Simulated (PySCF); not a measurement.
Es⁹¹⁺: atomic calculation

Es⁹¹⁺, configuration 1s2 2s2 2p4, multiplicity 3. Computed at this level: unrestricted PBE, even-tempered 15s12p5d4f, spin-free X2C-1e, Gaussian nucleus (PySCF).

### Results in brief

- outcome: converged
- total energy: −19224.0221 hartree
- ⟨S²⟩: 2.000
- ⟨L²⟩: 2.00
- SCF iterations: 3
- hardware: 1 thread of Arm Neoverse N1, 77 GiB of memory available, shared host
- wall time: 0.58 s

### The input
```python
from pyscf import gto, scf, dft, mp, cc
mol = gto.M(atom="Es 0 0 0", charge=91, spin=2, symmetry="D2h",
            basis=gto.etbs([(0, 15, 82, 2.5), (1, 12, 110, 2.5), (2, 5, 400, 2.7), (3, 4, 610, 2.7)]),
            nucmod="G")
mf = dft.UKS(mol, xc="PBE").sfx2c1e()
mf.irrep_nelec = {'Ag': (2, 2), 'B1u': (1, 0), 'B2u': (1, 1), 'B3u': (1, 0)}
mf.kernel()
```

The script is an equivalent of what the driver set up; the driver started from orbitals of its own, so the log can be shorter than this script's would be, and it computed the properties (radii, ⟨L²⟩, response) afterwards. It held the occupations shell by shell, which the script's counts by irreducible representation don't always enforce.

The run was one of a batch that the task file lists, launched with:
```bash
OMP_NUM_THREADS=1 python <driver script> TASK.json OUT
```

### The program's output (extracts)
```
damping factor = 0
level_shift factor = 0
DIIS = <class 'pyscf.scf.diis.CDIIS'>
diis_start_cycle = 1
diis_space = 10
diis_damp = 0
SCF conv_tol = 1e-09
SCF conv_tol_grad = None
number electrons alpha = 5  beta = 3
XC functionals = PBE
    J. P. Perdew, K. Burke, and M. Ernzerhof.,  Phys. Rev. Lett. 77, 3865 (1996)
    J. P. Perdew, K. Burke, and M. Ernzerhof.,  Phys. Rev. Lett. 78, 1396 (1997)
    J. P. Perdew, K. Burke, and M. Ernzerhof.,  Phys. Rev. Lett. 77, 3865 (1996)
    J. P. Perdew, K. Burke, and M. Ernzerhof.,  Phys. Rev. Lett. 78, 1396 (1997)
cycle= 1 E= -19224.0220577867  delta_E= -0.0293  |g|= 0.0538  |ddm|= 0.00398
cycle= 2 E= -19224.0220581678  delta_E= -3.81e-07  |g|= 0.000696  |ddm|= 1.78e-05
cycle= 3 E= -19224.0220581679  delta_E= -1.42e-10  |g|= 8.77e-06  |ddm|= 4e-07
converged SCF energy = -19224.0220581679  <S^2> = 2.0000047  2S+1 = 3.0000031
```

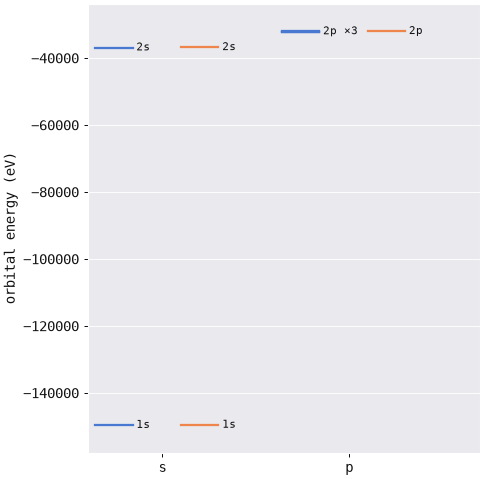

Figure 1. Orbital energies of the mean field, from the top down to −149.6 keV, by angular momentum, α spin at the left of each column and β at the right; ×n counts the orbitals under one label. The highest filled orbital is 2p β at −32.01 keV, the lowest empty one p β at −31.98 keV.
